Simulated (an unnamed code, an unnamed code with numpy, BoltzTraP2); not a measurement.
# Lu2PN (invented, CuAu-ordered zincblende type): |S| of electrons against n = N_ionised, fitted and tested on a withheld row

System: Lu2PN (invented, CuAu-ordered zincblende type), 1 N, 1 P and 2 Lu in the cell, space group P-4m2. Cell as run: a = 3.991, b = 3.991, c = 5.542 Å, angles 90.0, 90.0, 90.0°, 4 atoms. From the study “What limits the mobility in Lu2PN (invented, CuAu-ordered zincblende type)”.

Method: DFT PBE, scalar-relativistic, plane waves, PAW (unnamed code). Settings shared by all rows: cutoff 420 eV. The relaxation-time mobilities include in-scattering, computed again from the inputs after a first pass without it. The continuum model cannot tell whether a carrier traps itself on a few atoms, as holes do in many halides and oxides. Two models stand side by side: the polaron model dresses the carrier and counts polar modes alone, while the relaxation-time model keeps the bare mass and adds acoustic and impurity scattering, so their mobilities need not agree. Hellwarth's formula also reads low where kT is well under the phonon energy, by about 3kT/2ħω. These are closed-form models on parabolic, isotropic bands, good for trends.

Parabolic valleys; elastic rates added, polar scattering with in-scattering (Rode's ladder).

Computed values, one withheld:

```csv
n = N_ionised (cm⁻³),|S| of electrons (μV/K)
1.000e15,943
1.000e16,?
1.000e17,553
1.000e18,371
1.000e19,201
1.000e20,74
```

Q: Fit the rows given and predict the |S| of electrons at n = N_ionised = 1.000e16 cm⁻³.

**Law.** For a non-degenerate semiconductor the Seebeck coefficient moves by (k/e) ln 10 = 198 μV/K for each decade of carriers, a straight line in log10 n. Only rows with |S| over 200 μV/K (a picked bound, near the onset of degeneracy) and past any maximum of |S| are used. In symbols, S = c0 + c1 log10 n, with |S| of electrons in μV/K.

**Fit.** Least squares on 4 rows: the means are 17.25 for log10 n and 517 for the value; the sums about the means are Sxx = 8.75 and Sxy = -1630. So c1 = Sxy/Sxx = -186.29 and c0 = 517 − c1 × 17.25 = 3730.43.

```csv
n = N_ionised (cm⁻³),log10 n,computed,fit,computed − fit
1.000e15,15,943,936.1,6.9
1.000e17,17,553,563.5,-10.5
1.000e18,18,371,377.2,-6.2
1.000e19,19,201,190.9,10.1
```

The slope is -186 μV/K a decade, 94 % of the non-degenerate 198.

**Prediction.** At n = N_ionised = 1.000e16 cm⁻³, log10 n = 16, so the law predicts 749.8 μV/K. The computed value is 746 μV/K, 3.8 below the prediction (0.5 % of it). The row lies between fitted rows, so this is an interpolation. The miss is smaller than the rms residual of the fit, 8.6.

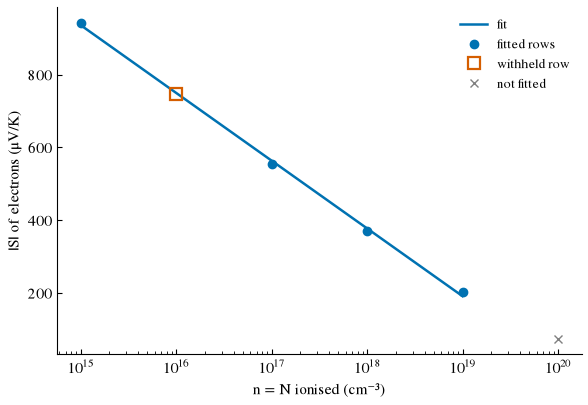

The rows, the fitted law and the withheld row.

Wall times in the study that this comes from, which may hold more runs than are used here (Lu2PN, 4 atoms), all on 2 threads of Arm Neoverse V2, shared host:

| program | run | level | k-mesh | cutoff | dense mesh | runs | wall time |
| --- | --- | --- | --- | --- | --- | --- | --- |
| unnamed code | SCF | PBE | 4×4×4 | 420 eV | – | 1 | 4.8 s |
| unnamed code | cell relaxation | PBE | 4×4×4 | 420 eV | – | 1 | 34 s |
| unnamed code | cell relaxation | PBE | 10×10×6 | 420 eV | – | 2 | 1.8 to 2.2 min each |
| unnamed code | SCF | PBE | 10×10×6 | 420 eV | – | 2 | 18 to 19 s each |
| unnamed code | SCF, dense-mesh levels and bands, from a saved state | PBE | 10×10×6 | 420 eV | 14×14×10 | 1 | 55 s |
| unnamed code | SCF and states at listed k-points, from a saved state | PBE | 10×10×6 | 420 eV | – | 1 | 41 s |
| BoltzTraP2 | BoltzTraP2 interpolation and integration | PBE | – | – | 14×14×10 | 1 | 3.5 s |
| unnamed code | relaxation of atoms and states at listed k-points | PBE | 8×8×6 | 420 eV | – | 6 | 47 s to 1.7 min each |
| unnamed code | SCF | PBE | 8×8×6 | 420 eV | – | 1 | 21 s |
| unnamed code | DFPT phonons | PBE | 10×10×6 | 420 eV | – | 1 | 17 min |
| unnamed code | SCF | PBE, spin-orbit | 10×10×6 | 420 eV | – | 1 | 2.4 min |
| unnamed code | SCF, dense-mesh levels and bands, from a saved state | PBE, spin-orbit | 10×10×6 | 420 eV | 12×12×10 | 1 | 5.3 min |
| unnamed code | SCF and states at listed k-points, from a saved state | PBE, spin-orbit | 10×10×6 | 420 eV | – | 1 | 4.3 min |
| BoltzTraP2 | BoltzTraP2 interpolation and integration | PBE, spin-orbit | – | – | 12×12×10 | 1 | 4.6 s |

[Launcher and loader lines and one remark on files are left out of these logs.]

[Logs are printed without paths, hosts, clocks, repeated set-up lines and the standing remarks that a program may print on its own settings, such as how far it seeks lower states.]

[Hosts, paths, dates, database ids (printed as entryN), source tags and the programs' standing remarks are cut or masked in the printed files.]
